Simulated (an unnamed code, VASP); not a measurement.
# Ti (Ti(0001)) in two plane-wave programs

Aim: how closely do two programs agree when they are given the same cell, functional and k mesh?

Program: the unnamed code. Level of theory: plane waves, with VASP 6.6.1 beside it; single point at PBEsol. Results are calculated unless marked as measured.

In doubt: too few empty bands were carried, so the values of those runs are not to be relied on.

### Step 1. Set-up

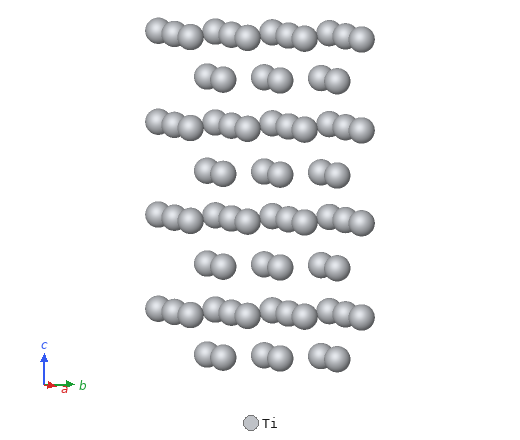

Start, viewed from the side, with the c axis up; titanium light grey. 2×3×1 cells are drawn. Some periodic images of atoms are drawn too.

The cell holds 8 atoms: 8 Ti. Its edges and angles: a = 2.892 Å, b = 2.892 Å, c = 30.987 Å, α = 90.0°, β = 90.0°, γ = 60.0°. It derives from Ti. As first built, before any earlier steps moved the atoms: 8 layers of hcp Ti, cut at this functional's lattice. Vacuum lies along c.

### Step 2. VASP: single point, PBEsol

With cell and atoms fixed, the geometry can't cause a difference; cores, projectors, grids and the points listed under the comparison can.

Lines of VASP's logs that name or quote its potential files are left out.

Input file INCAR:

```
SYSTEM = Ti
PREC = Normal
ENCUT = 320
EDIFF = 1E-06
NELM = 120
ISMEAR = 1
SIGMA = 0.15
LREAL = .FALSE.
ALGO = Fast
GGA = PS
NBANDS = 24
LASPH = .TRUE.
LORBIT = 11
LWAVE = .FALSE.
LCHARG = .TRUE.
KPAR = 4
IDIPOL = 3
LDIPOL = .TRUE.
DIPOL = 0.5 0.5 0.5
LVHAR = .TRUE.
LVACPOTAV = .TRUE.
NEDOS = 1500
```

Input file POSCAR:

```
Ti
1.0
    2.8915114989      0.0000000000      0.0000000000
    1.4457557494      2.5041224134      0.0000000000
    0.0000000000      0.0000000000     30.9874539436
Ti
8
Direct
    0.6666666700      0.6666666700      0.2446873218
    0.0000000000      0.0000000000      0.3132267270
    0.6666666700      0.6666666700      0.3893298428
    0.0000000000      0.0000000000      0.4630496892
    0.6666666700      0.6666666700      0.5369503108
    0.0000000000      0.0000000000      0.6106701572
    0.6666666700      0.6666666700      0.6867732730
    0.0000000000      0.0000000000      0.7553126782
```

Input file KPOINTS:

```
Automatic mesh
0
Gamma
12 12 1
0 0 0
```

The projector-augmented-wave data sets are Ti (PBE family, release 64).

Run with:

```sh
> mpirun -np 4 vasp_std
```

Numbers of over 12 decimals in the logs are rounded to 6 here.

The log of the run:

```text
[banner, memory and clock lines left out]
running    4 mpi-ranks, on    1 nodes
 distrk:  each k-point on    1 cores,    4 groups
 distr:  one band on    1 cores,    1 groups

 POSCAR found type information on POSCAR Ti
 POSCAR found :  1 types and       8 ions
|                                                                             |
|               ----> ADVICE to this user running VASP <----                  |
|                                                                             |
|     You enforced a specific xc type in the INCAR file but a different       |
|     [... a line on the potential file left out ...]
|     I HOPE YOU KNOW WHAT YOU ARE DOING!                                     |
|                                                                             |

 LDA part: xc-table for (Slater+PW92), standard interpolation
 POSCAR, INCAR and KPOINTS ok, starting setup
 FFT: planning ... GRIDC
 FFT: planning ... GRID_SOFT
 FFT: planning ... GRID
 WAVECAR not read
 entering main loop
       N       E                     dE             d eps       ncg     rms          rms(c)
DAV:   1     0.110479782786E+03    0.11048E+03   -0.78804E+03   912   0.746E+02
DAV:   2    -0.576361763093E+02   -0.16812E+03   -0.15720E+03  1016   0.197E+02
DAV:   3    -0.741540282561E+02   -0.16518E+02   -0.15458E+02  1304   0.619E+01
DAV:   4    -0.750827633491E+02   -0.92874E+00   -0.90021E+00  1416   0.155E+01
DAV:   5    -0.751169058159E+02   -0.34142E-01   -0.33896E-01  1384   0.269E+00    0.340E+01
RMM:   6    -0.101601198539E+03   -0.26484E+02   -0.81940E+01  1613   0.723E+01    0.219E+01
RMM:   7    -0.117735156498E+03   -0.16134E+02   -0.11389E+02  1503   0.701E+01    0.225E+01
RMM:   8    -0.729665087490E+02    0.44769E+02   -0.24201E+01  1131   0.270E+01    0.171E+01
RMM:   9    -0.679088530545E+02    0.50577E+01   -0.11854E+01  1425   0.112E+01    0.127E+01
RMM:  10    -0.676115939991E+02    0.29726E+00   -0.65594E+00  1337   0.989E+00    0.124E+01
RMM:  11    -0.672972755034E+02    0.31432E+00   -0.14531E+01  1450   0.176E+01    0.987E+00
RMM:  12    -0.655923234683E+02    0.17050E+01   -0.27587E+00  1328   0.655E+00    0.773E+00
RMM:  13    -0.646794059186E+02    0.91292E+00   -0.21692E+00  1416   0.401E+00    0.497E+00
RMM:  14    -0.646846875153E+02   -0.52816E-02   -0.46662E-01  1328   0.232E+00    0.486E+00
[...]
RMM:  34    -0.642598124957E+02   -0.27341E-04   -0.25000E-04   827   0.479E-03    0.133E-03
RMM:  35    -0.642598075048E+02    0.49909E-05    0.54971E-05   799   0.442E-03    0.635E-04
RMM:  36    -0.642598292699E+02   -0.21765E-04   -0.21611E-04   625   0.316E-03    0.411E-04
RMM:  37    -0.642598263023E+02    0.29676E-05    0.30100E-05   566   0.291E-03    0.467E-04
RMM:  38    -0.642598452239E+02   -0.18922E-04   -0.18880E-04   569   0.294E-03    0.494E-04
RMM:  39    -0.642598437709E+02    0.14530E-05    0.15429E-05   633   0.312E-03    0.541E-04
RMM:  40    -0.642598605598E+02   -0.16789E-04   -0.16767E-04   510   0.288E-03    0.575E-04
RMM:  41    -0.642598602632E+02    0.29662E-06    0.32090E-06   523   0.288E-03
|                                                                             |
|           W    W    AA    RRRRR   N    N  II  N    N   GGGG   !!!           |
|           W    W   A  A   R    R  NN   N  II  NN   N  G    G  !!!           |
|           W    W  A    A  R    R  N N  N  II  N N  N  G       !!!           |
|           W WW W  AAAAAA  RRRRR   N  N N  II  N  N N  G  GGG   !            |
|           WW  WW  A    A  R   R   N   NN  II  N   NN  G    G                |
|           W    W  A    A  R    R  N    N  II  N    N   GGGG   !!!           |
|                                                                             |
|     Did not find any points to average over, which means that no vacuum     |
|     field-free region was found. Please increase the size of  your cell     |
|     in the dimension of the dipole correction to obtain accurate            |
|     workfunction values.                                                    |
|                                                                             |

   1 F= -.64259860E+02 E0= -.64261040E+02  d E =0.354064E-02
```

Parts of OUTCAR (step 2):

```text
ion  position               nearest neighbor table
   1  0.667  0.667  0.245-   2 2.70   2 2.70   2 2.70
   2  0.000  0.000  0.313-   1 2.70   1 2.70   1 2.70   3 2.89   3 2.89   3 2.89
   3  0.667  0.667  0.389-   4 2.83   4 2.83   4 2.83   2 2.89   2 2.89   2 2.89
   4  0.000  0.000  0.463-   3 2.83   3 2.83   3 2.83   5 2.83   5 2.83   5 2.83
   5  0.667  0.667  0.537-   6 2.83   6 2.83   6 2.83   4 2.83   4 2.83   4 2.83
   6  0.000  0.000  0.611-   5 2.83   5 2.83   5 2.83   7 2.89   7 2.89   7 2.89
   7  0.667  0.667  0.687-   8 2.70   8 2.70   8 2.70   6 2.89   6 2.89   6 2.89
   8  0.000  0.000  0.755-   7 2.70   7 2.70   7 2.70

  LATTYP: Found a hexagonal cell.
 ALAT       =     2.8915114989
 C/A-ratio  =    10.7166974627

 Subroutine GETGRP returns: Found 12 space group operations
 (whereof  6 operations were pure point group operations)

The static configuration has the point symmetry C_3v.
 The point group associated with its full space group is D_3d.

 Found     19 irreducible k-points:

   k-points           NKPTS =     19   k-points in BZ     NKDIM =     19   number of bands    NBANDS=     24

   dimension x,y,z NGX =    14 NGY =   14 NGZ =  140
   dimension x,y,z NGXF=    28 NGYF=   28 NGZF=  280

   ENCUT  =  320.0 eV  23.52 Ry    4.85 a.u.   4.22  4.22 45.20*2*pi/ulx,y,z

   NELECT =      32.0000    total number of electrons

 k-points in reciprocal lattice and weights: Automatic mesh
   0.00000000  0.00000000  0.00000000       0.007
   0.08333333 -0.00000000  0.00000000       0.042
   0.16666667  0.00000000  0.00000000       0.042
   0.25000000 -0.00000000  0.00000000       0.042
   0.33333333  0.00000000  0.00000000       0.042
   0.41666667 -0.00000000  0.00000000       0.042
   0.50000000 -0.00000000  0.00000000       0.021
   0.16666667  0.08333333  0.00000000       0.042
   0.25000000  0.08333333  0.00000000       0.083
[...]
-0.41666667  0.25000000  0.00000000       0.083
  -0.33333333  0.33333333  0.00000000       0.014

 dipolmoment           0.000000      0.000000     -0.000000 electrons x Angstroem

 average (electrostatic) potential at core
       1 -29.2585       2 -29.0439       3 -29.1357       4 -29.1412       5 -29.1412
       6 -29.1357       7 -29.0439       8 -29.2585

 E-fermi :   0.1851

 k-point     1 :       0.0000    0.0000    0.0000
  band No.  band energies     occupation
    ...
      4      -4.4572      2.00000
      5      -3.7453      2.00000
      6      -3.1810      2.00000
      7      -2.8102      2.00000
      8      -2.6477      2.00000
      9       0.3452     -0.06148
     10       0.3932     -0.06446
     11       0.6258     -0.00026
     12       0.7441     -0.00000
     13       0.7777     -0.00000
    ...

 k-point     2 :       0.0833   -0.0000    0.0000
  band No.  band energies     occupation
    ...
      7      -2.6373      2.00000
      8      -2.4833      2.00000
      9      -0.2014      2.00163
     10      -0.1463      2.00767
     11       0.1371      1.51223
     12       0.2674      0.20898
     13       0.3986     -0.06179
     14       0.4730     -0.02059
     15       0.6163     -0.00037
     16       0.6692     -0.00005
    ...

 k-point     3 :       0.1667    0.0000    0.0000
  band No.  band energies     occupation
    ...
     11      -0.3377      2.00001
     12      -0.0812      2.03077
     13      -0.0501      2.04908
     14       0.1270      1.60431
     15       0.1946      0.89359
     16       0.3354     -0.05063
     17       0.4017     -0.06011
     18       0.6010     -0.00063
     19       0.7334     -0.00000
     20       1.0608     -0.00000
    ...

  Total       -0.8544692     -0.8544692     -0.4194284      0.0000000      0.0000000      0.0000000
  in kB       -6.1015564     -6.1015564     -2.9950360      0.0000000      0.0000000      0.0000000
  external PRESSURE =      -5.0660496 kB  Pullay stress =       0.0000000 kB

  energy-cutoff  :      320.00
  volume of cell :      224.37
      direct lattice vectors                 reciprocal lattice vectors
     2.891511499  0.000000000  0.000000000     0.345839884 -0.199670750  0.000000000
     1.445755749  2.504122413  0.000000000     0.000000000  0.399341500  0.000000000
     0.000000000  0.000000000 30.987453944     0.000000000  0.000000000  0.032271125

 POSITION                                       TOTAL-FORCE (eV/Angst)
 -----------------------------------------------------------------------------------
      2.89151      1.66941      7.58224        -0.000000     -0.000000     -0.003640
      0.00000      0.00000      9.70610        -0.000000     -0.000000      0.055068
      2.89151      1.66941     12.06434         0.000000      0.000000     -0.025409
      0.00000      0.00000     14.34873        -0.000000      0.000000      0.006831
      2.89151      1.66941     16.63872         0.000000     -0.000000     -0.006831
      0.00000      0.00000     18.92311        -0.000000     -0.000000      0.025409
      2.89151      1.66941     21.28136         0.000000     -0.000000     -0.055068
      0.00000      0.00000     23.40522         0.000000      0.000000      0.003640
 -----------------------------------------------------------------------------------
    total drift:                                0.000001      0.000000     -0.000009

  FREE ENERGIE OF THE ION-ELECTRON SYSTEM (eV)
  ---------------------------------------------------
  free  energy   TOTEN  =       -64.2598602632 eV

  energy  without entropy=      -64.2634009063  energy(sigma->0) =      -64.26104048

 vacuum level on the upper side and lower side of the slab         4.663         4.663

 total charge
# of ion       s       p       d       tot
------------------------------------------
    1        0.580   0.463   2.429   3.471
    2        0.583   0.638   2.465   3.685
    3        0.566   0.604   2.414   3.584
    4        0.572   0.614   2.430   3.616
    5        0.572   0.614   2.430   3.616
    6        0.566   0.604   2.414   3.584
    7        0.583   0.638   2.465   3.685
    8        0.580   0.463   2.429   3.471
--------------------------------------------------
tot          4.601   4.636  19.476  28.713

[... 3 further parts left out ...]
```

(Continued in part 2 of 2.)

[Lines on the potential files, build, host, timing and source positions are cut from VASP's logs without a mark.]

[Logs are printed without paths, hosts, clocks, repeated set-up lines and the standing remarks that a program may print on its own settings, such as how far it seeks lower states.]

[Hosts, paths, dates, database ids (printed as entryN), source tags and the programs' standing remarks are cut or masked in the printed files.]
